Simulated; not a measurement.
# AlNH5Cl: molecular dynamics (part 1 of 3)

The run: molecular dynamics of AlNH5Cl. Method and program: RKS PBE/def2-TZVP.

It belongs to a series of runs on one base structure; here: dynamics from the highest image of the converged band. Figures and captions count atoms from 1; the log counts them from 0 in places.

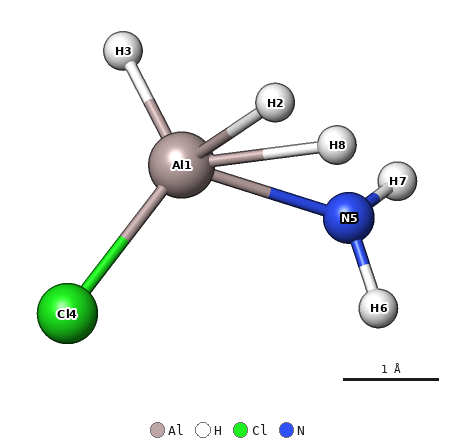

Fig. 1: The input geometry (ball-and-stick view, seen at a tilt; atoms are numbered from 1 in the order of the input). Sticks mark near contacts. Bond lengths as drawn: Al–Cl 2.12 Å, Al–H 1.58 to 1.81 Å, Al–N 1.90 Å and H–N 1.02 Å.

Results in brief

- outcome: finished
- mean temperature over the second half: 833 K
- trajectory: 200 steps, 100 fs
- ensemble: nve
- temperature in the input: 100.0 K
- time step: 0.5 fs
- potential energy (last step): −20683.4296 eV
- mean-field energy (last step): −20683.4296 eV
- largest force (length of the vector) (last step): 1.805 eV/Å
- hardware: 4 threads of Arm Neoverse V2, 24 GiB of memory available, shared host
- wall time: 3 min (CPU time 11 min)
- peak memory: 0.21 GiB

So short a trajectory is not equilibrated.

The input
```yaml
crystal:
  periodic: [false, false, false]
  atoms:
    - { symbol: Al, position_ang: [-0.003905, -0.371258, -0.017371] }
    - { symbol: H, position_ang: [-0.400255, 0.094256, 1.682287] }
    - { symbol: H, position_ang: [1.474953, 0.084698, -0.352461] }
    - { symbol: Cl, position_ang: [-1.657258, 0.188359, -1.225646] }
    - { symbol: "N", position_ang: [-0.219474, -2.062593, 0.826164] }
    - { symbol: H, position_ang: [-1.087174, -2.589183, 0.726404] }
    - { symbol: H, position_ang: [0.557325, -2.701988, 0.990975] }
    - { symbol: H, position_ang: [-0.371711, -0.920092, 1.657447] }
basis:
  gaussian: { orbitals: def2-TZVP }
hamiltonian:
  xc: pbe
md:
  timestep: 0.5
  n_steps: 200
  ensemble: nve
  temperature: 100.0
  initial_velocities: maxwell_boltzmann
  seed: 5490
```

Command:
```bash
dft run input.yaml --threads 4 --pin off --max-ram 5120MiB --backend cpu --events-out ev --progress --plain --runs-dir out
```

Log
```
Engine: dft, aarch64-unknown-linux-gnu
Functional definition: PBE
  parameter kappa = 0.804
  parameter beta = 0.06672455060314922
  exchange = pbe_x(kappa = kappa, mu = beta*pi^2/3)
  correlation = pbe_c(beta = beta)
890 factors; their error is unknown
mean field evaluation 1: about -20673.1918 eV, gradient 7.1e1 eV
mean field evaluation 2: about -20636.9998 eV, gradient 1.3e2 eV
mean field evaluation 4: about -20682.6753 eV, gradient 9.2e0 eV
mean field evaluation 8: about -20682.8610 eV, gradient 2.1e-1 eV
mean field evaluation 16: about -20682.8481 eV, gradient 2.6e-4 eV
mean field -20682.84805975 eV, -760.0806468579 hartree, gradient 3.3e-5 eV, S^2 0.000000; 0 other end points of the search recorded, 0 dependent functions left out
the calculation of the forces begins
reference -20682.84810098 eV, -760.0806483732 hartree; 21, 21 occupied and 114, 114 virtual orbitals, 890 factors
md step     0: t =     0.00 fs  T =   100.0 K  F+E_penalty+E_count = -20682.84805975 eV  E_kin = 0.077556 eV  conserved = -20682.77050375 eV  (28 SCF iters)
these checks for a lower state are left out or cut short: starts, cluster_reference, orbital_swaps, neighbouring_geometries, increment
890 factors; their error is unknown
mean field -20682.84663017 eV, -760.0805943216 hartree, gradient 2.1e-5 eV, S^2 0.000000; 0 other end points of the search recorded, 0 dependent functions left out
the calculation of the forces begins
reference -20682.84667140 eV, -760.0805958368 hartree; 21, 21 occupied and 114, 114 virtual orbitals, 890 factors
md step     1: t =     0.50 fs  T =    98.2 K  F+E_penalty+E_count = -20682.84663017 eV  E_kin = 0.076160 eV  conserved = -20682.77046995 eV  (31 SCF iters)
[... from here on the SCF iterations and repeated set-up lines of each step are left out, up to the last step ...]
md step     2: t =     1.00 fs  T =    93.4 K  F+E_penalty+E_count = -20682.84283100 eV  E_kin = 0.072446 eV  conserved = -20682.77038523 eV  (31 SCF iters)
md step     3: t =     1.50 fs  T =    87.3 K  F+E_penalty+E_count = -20682.83798458 eV  E_kin = 0.067701 eV  conserved = -20682.77028358 eV  (31 SCF iters)
md step     4: t =     2.00 fs  T =    81.9 K  F+E_penalty+E_count = -20682.83368471 eV  E_kin = 0.063483 eV  conserved = -20682.77020166 eV  (31 SCF iters)
md step     5: t =     2.50 fs  T =    78.7 K  F+E_penalty+E_count = -20682.83122162 eV  E_kin = 0.061056 eV  conserved = -20682.77016561 eV  (31 SCF iters)
md step     6: t =     3.00 fs  T =    78.6 K  F+E_penalty+E_count = -20682.83116922 eV  E_kin = 0.060986 eV  conserved = -20682.77018298 eV  (31 SCF iters)
md step     7: t =     3.50 fs  T =    81.3 K  F+E_penalty+E_count = -20682.83326358 eV  E_kin = 0.063022 eV  conserved = -20682.77024175 eV  (31 SCF iters)
md step     8: t =     4.00 fs  T =    85.5 K  F+E_penalty+E_count = -20682.83659287 eV  E_kin = 0.066278 eV  conserved = -20682.77031534 eV  (31 SCF iters)
md step     9: t =     4.50 fs  T =    89.8 K  F+E_penalty+E_count = -20682.84001863 eV  E_kin = 0.069647 eV  conserved = -20682.77037187 eV  (29 SCF iters)
md step    10: t =     5.00 fs  T =    93.2 K  F+E_penalty+E_count = -20682.84268053 eV  E_kin = 0.072295 eV  conserved = -20682.77038528 eV  (29 SCF iters)
md step    11: t =     5.50 fs  T =    95.5 K  F+E_penalty+E_count = -20682.84440560 eV  E_kin = 0.074060 eV  conserved = -20682.77034579 eV  (29 SCF iters)
md step    12: t =     6.00 fs  T =    97.5 K  F+E_penalty+E_count = -20682.84585210 eV  E_kin = 0.075584 eV  conserved = -20682.77026768 eV  (29 SCF iters)
md step    13: t =     6.50 fs  T =   100.7 K  F+E_penalty+E_count = -20682.84827977 eV  E_kin = 0.078093 eV  conserved = -20682.77018719 eV  (29 SCF iters)
md step    14: t =     7.00 fs  T =   106.8 K  F+E_penalty+E_count = -20682.85298545 eV  E_kin = 0.082838 eV  conserved = -20682.77014774 eV  (29 SCF iters)
md step    15: t =     7.50 fs  T =   116.6 K  F+E_penalty+E_count = -20682.86063681 eV  E_kin = 0.090460 eV  conserved = -20682.77017673 eV  (30 SCF iters)
md step    16: t =     8.00 fs  T =   129.7 K  F+E_penalty+E_count = -20682.87085809 eV  E_kin = 0.100591 eV  conserved = -20682.77026727 eV  (30 SCF iters)
md step    17: t =     8.50 fs  T =   144.4 K  F+E_penalty+E_count = -20682.88233762 eV  E_kin = 0.111958 eV  conserved = -20682.77037917 eV  (30 SCF iters)
md step    18: t =     9.00 fs  T =   158.6 K  F+E_penalty+E_count = -20682.89344235 eV  E_kin = 0.122983 eV  conserved = -20682.77045885 eV  (28 SCF iters)
md step    19: t =     9.50 fs  T =   170.9 K  F+E_penalty+E_count = -20682.90303221 eV  E_kin = 0.132565 eV  conserved = -20682.77046717 eV  (30 SCF iters)
md step    20: t =    10.00 fs  T =   181.4 K  F+E_penalty+E_count = -20682.91105798 eV  E_kin = 0.140660 eV  conserved = -20682.77039788 eV  (30 SCF iters)
md step    21: t =    10.50 fs  T =   191.3 K  F+E_penalty+E_count = -20682.91865532 eV  E_kin = 0.148376 eV  conserved = -20682.77027980 eV  (29 SCF iters)
md step    22: t =    11.00 fs  T =   203.1 K  F+E_penalty+E_count = -20682.92769707 eV  E_kin = 0.157533 eV  conserved = -20682.77016377 eV  (29 SCF iters)
md step    23: t =    11.50 fs  T =   219.1 K  F+E_penalty+E_count = -20682.94000655 eV  E_kin = 0.169906 eV  conserved = -20682.77010036 eV  (29 SCF iters)
md step    24: t =    12.00 fs  T =   240.4 K  F+E_penalty+E_count = -20682.95657734 eV  E_kin = 0.186460 eV  conserved = -20682.77011767 eV  (29 SCF iters)
md step    25: t =    12.50 fs  T =   266.8 K  F+E_penalty+E_count = -20682.97713957 eV  E_kin = 0.206930 eV  conserved = -20682.77020974 eV  (29 SCF iters)
md step    26: t =    13.00 fs  T =   296.4 K  F+E_penalty+E_count = -20683.00025443 eV  E_kin = 0.229914 eV  conserved = -20682.77034004 eV  (29 SCF iters)
md step    27: t =    13.50 fs  T =   326.8 K  F+E_penalty+E_count = -20683.02388474 eV  E_kin = 0.253427 eV  conserved = -20682.77045728 eV  (29 SCF iters)
md step    28: t =    14.00 fs  T =   355.5 K  F+E_penalty+E_count = -20683.04619869 eV  E_kin = 0.275683 eV  conserved = -20682.77051539 eV  (29 SCF iters)
md step    29: t =    14.50 fs  T =   381.4 K  F+E_penalty+E_count = -20683.06629482 eV  E_kin = 0.295805 eV  conserved = -20682.77049027 eV  (29 SCF iters)
md step    30: t =    15.00 fs  T =   405.1 K  F+E_penalty+E_count = -20683.08457928 eV  E_kin = 0.314189 eV  conserved = -20682.77039005 eV  (29 SCF iters)
md step    31: t =    15.50 fs  T =   428.6 K  F+E_penalty+E_count = -20683.10262927 eV  E_kin = 0.332372 eV  conserved = -20682.77025687 eV  (30 SCF iters)
md step    32: t =    16.00 fs  T =   454.3 K  F+E_penalty+E_count = -20683.12252850 eV  E_kin = 0.352374 eV  conserved = -20682.77015477 eV  (30 SCF iters)
md step    33: t =    16.50 fs  T =   484.5 K  F+E_penalty+E_count = -20683.14587396 eV  E_kin = 0.375731 eV  conserved = -20682.77014329 eV  (30 SCF iters)
md step    34: t =    17.00 fs  T =   519.1 K  F+E_penalty+E_count = -20683.17286745 eV  E_kin = 0.402621 eV  conserved = -20682.77024628 eV  (30 SCF iters)
md step    35: t =    17.50 fs  T =   556.4 K  F+E_penalty+E_count = -20683.20196830 eV  E_kin = 0.431535 eV  conserved = -20682.77043321 eV  (29 SCF iters)
md step    36: t =    18.00 fs  T =   592.8 K  F+E_penalty+E_count = -20683.23038212 eV  E_kin = 0.459755 eV  conserved = -20682.77062672 eV  (29 SCF iters)
md step    37: t =    18.50 fs  T =   624.7 K  F+E_penalty+E_count = -20683.25525667 eV  E_kin = 0.484521 eV  conserved = -20682.77073609 eV  (29 SCF iters)
md step    38: t =    19.00 fs  T =   650.3 K  F+E_penalty+E_count = -20683.27506265 eV  E_kin = 0.504359 eV  conserved = -20682.77070351 eV  (28 SCF iters)
md step    39: t =    19.50 fs  T =   670.4 K  F+E_penalty+E_count = -20683.29044511 eV  E_kin = 0.519902 eV  conserved = -20682.77054306 eV  (30 SCF iters)
md step    40: t =    20.00 fs  T =   688.0 K  F+E_penalty+E_count = -20683.30396228 eV  E_kin = 0.533616 eV  conserved = -20682.77034634 eV  (30 SCF iters)
md step    41: t =    20.50 fs  T =   707.1 K  F+E_penalty+E_count = -20683.31866832 eV  E_kin = 0.548435 eV  conserved = -20682.77023317 eV  (30 SCF iters)
md step    42: t =    21.00 fs  T =   729.8 K  F+E_penalty+E_count = -20683.33630210 eV  E_kin = 0.566031 eV  conserved = -20682.77027092 eV  (30 SCF iters)
md step    43: t =    21.50 fs  T =   755.4 K  F+E_penalty+E_count = -20683.35627729 eV  E_kin = 0.585848 eV  conserved = -20682.77042885 eV  (30 SCF iters)
md step    44: t =    22.00 fs  T =   780.8 K  F+E_penalty+E_count = -20683.37613893 eV  E_kin = 0.605529 eV  conserved = -20682.77060949 eV  (31 SCF iters)
md step    45: t =    22.50 fs  T =   802.4 K  F+E_penalty+E_count = -20683.39303775 eV  E_kin = 0.622317 eV  conserved = -20682.77072082 eV  (31 SCF iters)
md step    46: t =    23.00 fs  T =   818.0 K  F+E_penalty+E_count = -20683.40516360 eV  E_kin = 0.634440 eV  conserved = -20682.77072314 eV  (31 SCF iters)
md step    47: t =    23.50 fs  T =   827.5 K  F+E_penalty+E_count = -20683.41240500 eV  E_kin = 0.641775 eV  conserved = -20682.77063026 eV  (31 SCF iters)
md step    48: t =    24.00 fs  T =   832.5 K  F+E_penalty+E_count = -20683.41616583 eV  E_kin = 0.645677 eV  conserved = -20682.77048849 eV  (30 SCF iters)
md step    49: t =    24.50 fs  T =   835.9 K  F+E_penalty+E_count = -20683.41863903 eV  E_kin = 0.648282 eV  conserved = -20682.77035679 eV  (30 SCF iters)
md step    50: t =    25.00 fs  T =   840.1 K  F+E_penalty+E_count = -20683.42186310 eV  E_kin = 0.651572 eV  conserved = -20682.77029069 eV  (30 SCF iters)
md step    51: t =    25.50 fs  T =   846.5 K  F+E_penalty+E_count = -20683.42684594 eV  E_kin = 0.656523 eV  conserved = -20682.77032258 eV  (30 SCF iters)
md step    52: t =    26.00 fs  T =   854.4 K  F+E_penalty+E_count = -20683.43308248 eV  E_kin = 0.662644 eV  conserved = -20682.77043893 eV  (30 SCF iters)
md step    53: t =    26.50 fs  T =   861.6 K  F+E_penalty+E_count = -20683.43879892 eV  E_kin = 0.668226 eV  conserved = -20682.77057281 eV  (30 SCF iters)
md step    54: t =    27.00 fs  T =   865.6 K  F+E_penalty+E_count = -20683.44199243 eV  E_kin = 0.671357 eV  conserved = -20682.77063498 eV  (30 SCF iters)
md step    55: t =    27.50 fs  T =   865.4 K  F+E_penalty+E_count = -20683.44176544 eV  E_kin = 0.671187 eV  conserved = -20682.77057817 eV  (30 SCF iters)
md step    56: t =    28.00 fs  T =   862.0 K  F+E_penalty+E_count = -20683.43899525 eV  E_kin = 0.668550 eV  conserved = -20682.77044524 eV  (30 SCF iters)
md step    57: t =    28.50 fs  T =   857.9 K  F+E_penalty+E_count = -20683.43567115 eV  E_kin = 0.665331 eV  conserved = -20682.77033970 eV  (28 SCF iters)
md step    58: t =    29.00 fs  T =   854.9 K  F+E_penalty+E_count = -20683.43336763 eV  E_kin = 0.663037 eV  conserved = -20682.77033054 eV  (30 SCF iters)
md step    59: t =    29.50 fs  T =   853.4 K  F+E_penalty+E_count = -20683.43222915 eV  E_kin = 0.661837 eV  conserved = -20682.77039205 eV  (31 SCF iters)
md step    60: t =    30.00 fs  T =   852.1 K  F+E_penalty+E_count = -20683.43132611 eV  E_kin = 0.660881 eV  conserved = -20682.77044486 eV  (31 SCF iters)
md step    61: t =    30.50 fs  T =   850.2 K  F+E_penalty+E_count = -20683.42981779 eV  E_kin = 0.659380 eV  conserved = -20682.77043814 eV  (31 SCF iters)
md step    62: t =    31.00 fs  T =   847.6 K  F+E_penalty+E_count = -20683.42773795 eV  E_kin = 0.657355 eV  conserved = -20682.77038261 eV  (31 SCF iters)
md step    63: t =    31.50 fs  T =   845.3 K  F+E_penalty+E_count = -20683.42587617 eV  E_kin = 0.655552 eV  conserved = -20682.77032424 eV  (30 SCF iters)
md step    64: t =    32.00 fs  T =   844.3 K  F+E_penalty+E_count = -20683.42509789 eV  E_kin = 0.654794 eV  conserved = -20682.77030434 eV  (30 SCF iters)
md step    65: t =    32.50 fs  T =   845.0 K  F+E_penalty+E_count = -20683.42569915 eV  E_kin = 0.655361 eV  conserved = -20682.77033802 eV  (30 SCF iters)
md step    66: t =    33.00 fs  T =   846.8 K  F+E_penalty+E_count = -20683.42715462 eV  E_kin = 0.656743 eV  conserved = -20682.77041165 eV  (30 SCF iters)
md step    67: t =    33.50 fs  T =   848.2 K  F+E_penalty+E_count = -20683.42832521 eV  E_kin = 0.657836 eV  conserved = -20682.77048946 eV  (30 SCF iters)
md step    68: t =    34.00 fs  T =   847.8 K  F+E_penalty+E_count = -20683.42802632 eV  E_kin = 0.657501 eV  conserved = -20682.77052498 eV  (30 SCF iters)
md step    69: t =    34.50 fs  T =   844.9 K  F+E_penalty+E_count = -20683.42576135 eV  E_kin = 0.655281 eV  conserved = -20682.77048020 eV  (30 SCF iters)
md step    70: t =    35.00 fs  T =   840.6 K  F+E_penalty+E_count = -20683.42229355 eV  E_kin = 0.651938 eV  conserved = -20682.77035569 eV  (29 SCF iters)
md step    71: t =    35.50 fs  T =   837.3 K  F+E_penalty+E_count = -20683.41958774 eV  E_kin = 0.649372 eV  conserved = -20682.77021540 eV  (30 SCF iters)
md step    72: t =    36.00 fs  T =   837.6 K  F+E_penalty+E_count = -20683.41979094 eV  E_kin = 0.649625 eV  conserved = -20682.77016557 eV  (30 SCF iters)
md step    73: t =    36.50 fs  T =   842.4 K  F+E_penalty+E_count = -20683.42363556 eV  E_kin = 0.653365 eV  conserved = -20682.77027041 eV  (30 SCF iters)
md step    74: t =    37.00 fs  T =   849.8 K  F+E_penalty+E_count = -20683.42951766 eV  E_kin = 0.659041 eV  conserved = -20682.77047649 eV  (30 SCF iters)
md step    75: t =    37.50 fs  T =   855.7 K  F+E_penalty+E_count = -20683.43431502 eV  E_kin = 0.663672 eV  conserved = -20682.77064263 eV  (30 SCF iters)
md step    76: t =    38.00 fs  T =   857.2 K  F+E_penalty+E_count = -20683.43549338 eV  E_kin = 0.664838 eV  conserved = -20682.77065567 eV  (28 SCF iters)
md step    77: t =    38.50 fs  T =   854.0 K  F+E_penalty+E_count = -20683.43282458 eV  E_kin = 0.662313 eV  conserved = -20682.77051170 eV  (30 SCF iters)
md step    78: t =    39.00 fs  T =   848.7 K  F+E_penalty+E_count = -20683.42849178 eV  E_kin = 0.658191 eV  conserved = -20682.77030091 eV  (30 SCF iters)
md step    79: t =    39.50 fs  T =   845.3 K  F+E_penalty+E_count = -20683.42574371 eV  E_kin = 0.655606 eV  conserved = -20682.77013817 eV  (30 SCF iters)
md step    80: t =    40.00 fs  T =   847.1 K  F+E_penalty+E_count = -20683.42711645 eV  E_kin = 0.657014 eV  conserved = -20682.77010250 eV  (30 SCF iters)
md step    81: t =    40.50 fs  T =   854.8 K  F+E_penalty+E_count = -20683.43317307 eV  E_kin = 0.662962 eV  conserved = -20682.77021092 eV  (30 SCF iters)
md step    82: t =    41.00 fs  T =   866.2 K  F+E_penalty+E_count = -20683.44221648 eV  E_kin = 0.671798 eV  conserved = -20682.77041868 eV  (30 SCF iters)
md step    83: t =    41.50 fs  T =   877.3 K  F+E_penalty+E_count = -20683.45099495 eV  E_kin = 0.680360 eV  conserved = -20682.77063490 eV  (31 SCF iters)
md step    84: t =    42.00 fs  T =   883.7 K  F+E_penalty+E_count = -20683.45614575 eV  E_kin = 0.685394 eV  conserved = -20682.77075195 eV  (30 SCF iters)
md step    85: t =    42.50 fs  T =   883.5 K  F+E_penalty+E_count = -20683.45587970 eV  E_kin = 0.685186 eV  conserved = -20682.77069378 eV  (30 SCF iters)
md step    86: t =    43.00 fs  T =   877.6 K  F+E_penalty+E_count = -20683.45111647 eV  E_kin = 0.680641 eV  conserved = -20682.77047578 eV  (30 SCF iters)
md step    87: t =    43.50 fs  T =   870.3 K  F+E_penalty+E_count = -20683.44518704 eV  E_kin = 0.674962 eV  conserved = -20682.77022545 eV  (30 SCF iters)
md step    88: t =    44.00 fs  T =   866.2 K  F+E_penalty+E_count = -20683.44186970 eV  E_kin = 0.671759 eV  conserved = -20682.77011046 eV  (30 SCF iters)
md step    89: t =    44.50 fs  T =   867.3 K  F+E_penalty+E_count = -20683.44288443 eV  E_kin = 0.672678 eV  conserved = -20682.77020689 eV  (30 SCF iters)
md step    90: t =    45.00 fs  T =   872.1 K  F+E_penalty+E_count = -20683.44676658 eV  E_kin = 0.676330 eV  conserved = -20682.77043661 eV  (30 SCF iters)
md step    91: t =    45.50 fs  T =   876.0 K  F+E_penalty+E_count = -20683.45001750 eV  E_kin = 0.679376 eV  conserved = -20682.77064129 eV  (30 SCF iters)
md step    92: t =    46.00 fs  T =   875.2 K  F+E_penalty+E_count = -20683.44948083 eV  E_kin = 0.678776 eV  conserved = -20682.77070488 eV  (30 SCF iters)
md step    93: t =    46.50 fs  T =   868.4 K  F+E_penalty+E_count = -20683.44414185 eV  E_kin = 0.673530 eV  conserved = -20682.77061170 eV  (30 SCF iters)
md step    94: t =    47.00 fs  T =   857.4 K  F+E_penalty+E_count = -20683.43542144 eV  E_kin = 0.664995 eV  conserved = -20682.77042603 eV  (30 SCF iters)
md step    95: t =    47.50 fs  T =   845.8 K  F+E_penalty+E_count = -20683.42620796 eV  E_kin = 0.655966 eV  conserved = -20682.77024235 eV  (28 SCF iters)
md step    96: t =    48.00 fs  T =   837.1 K  F+E_penalty+E_count = -20683.41937765 eV  E_kin = 0.649235 eV  conserved = -20682.77014242 eV  (30 SCF iters)
md step    97: t =    48.50 fs  T =   833.4 K  F+E_penalty+E_count = -20683.41650197 eV  E_kin = 0.646336 eV  conserved = -20682.77016586 eV  (30 SCF iters)
md step    98: t =    49.00 fs  T =   834.2 K  F+E_penalty+E_count = -20683.41722927 eV  E_kin = 0.646935 eV  conserved = -20682.77029385 eV  (30 SCF iters)
md step    99: t =    49.50 fs  T =   837.0 K  F+E_penalty+E_count = -20683.41959603 eV  E_kin = 0.649144 eV  conserved = -20682.77045196 eV  (29 SCF iters)
md step   100: t =    50.00 fs  T =   838.9 K  F+E_penalty+E_count = -20683.42119343 eV  E_kin = 0.650650 eV  conserved = -20682.77054347 eV  (29 SCF iters)
md step   101: t =    50.50 fs  T =   838.3 K  F+E_penalty+E_count = -20683.42064203 eV  E_kin = 0.650131 eV  conserved = -20682.77051077 eV  (29 SCF iters)
md step   102: t =    51.00 fs  T =   835.6 K  F+E_penalty+E_count = -20683.41843128 eV  E_kin = 0.648043 eV  conserved = -20682.77038853 eV  (29 SCF iters)
md step   103: t =    51.50 fs  T =   833.1 K  F+E_penalty+E_count = -20683.41637349 eV  E_kin = 0.646088 eV  conserved = -20682.77028593 eV  (29 SCF iters)
```
